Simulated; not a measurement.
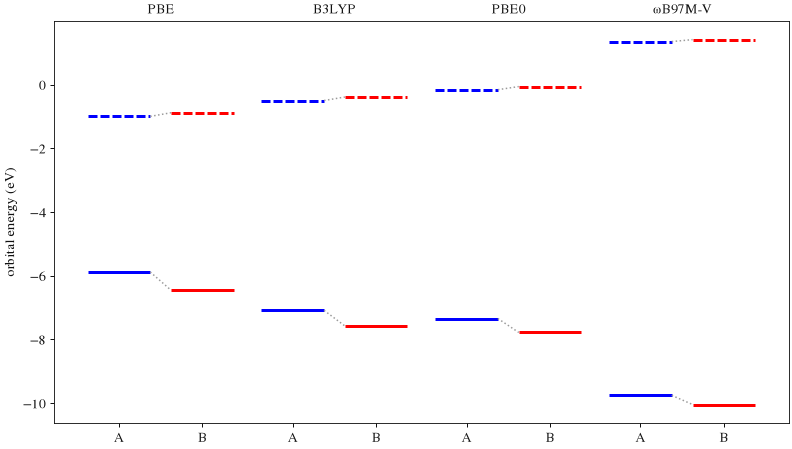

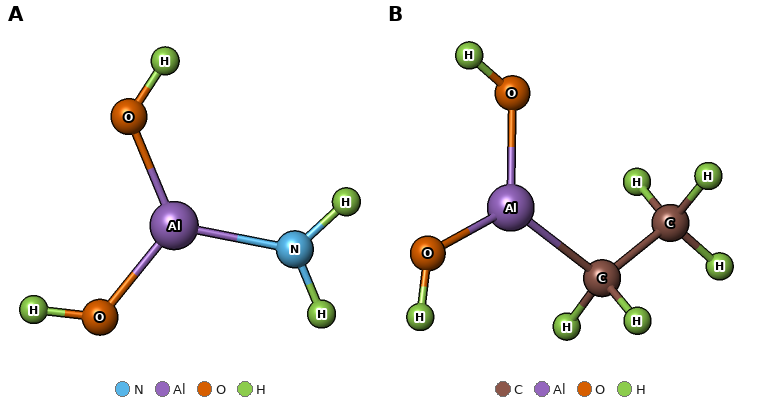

One change: A, AlNH₄O₂ (SMILES [NH2][Al]([OH])[OH]), becomes B, C₂H₇AlO₂ (SMILES C[CH2][Al]([OH])[OH]). NH₂ on Al is replaced by C₂H₅. HOMO (solid) and LUMO (dashed) computed in def2-TZVPP at PBE0-D4/def2-TZVP geometries, both minima by their frequencies, gas phase. Empty levels above zero depend strongly on the basis.

What does the change do to HOMO and LUMO?

PBE: the HOMO falls by 0.57 eV, the LUMO rises by 0.12 eV, and the separation goes from 4.88 to 5.57 eV. B3LYP: the HOMO falls by 0.49 eV, the LUMO rises by 0.11 eV, and the separation goes from 6.59 to 7.19 eV. PBE0: the HOMO falls by 0.44 eV, the LUMO rises by 0.10 eV, and the separation goes from 7.18 to 7.72 eV. ωB97M-V: the HOMO falls by 0.29 eV, the LUMO rises by 0.06 eV, and the separation goes from 11.11 to 11.45 eV.

Do the functionals agree on the effect?

They agree on the direction for both levels; the HOMO shift lies between −0.57 and −0.29 eV and the LUMO shift between 0.06 and 0.12 eV, while the separations themselves differ by up to 6.2 eV between functionals.

Caveats: one conformer of each flexible molecule.
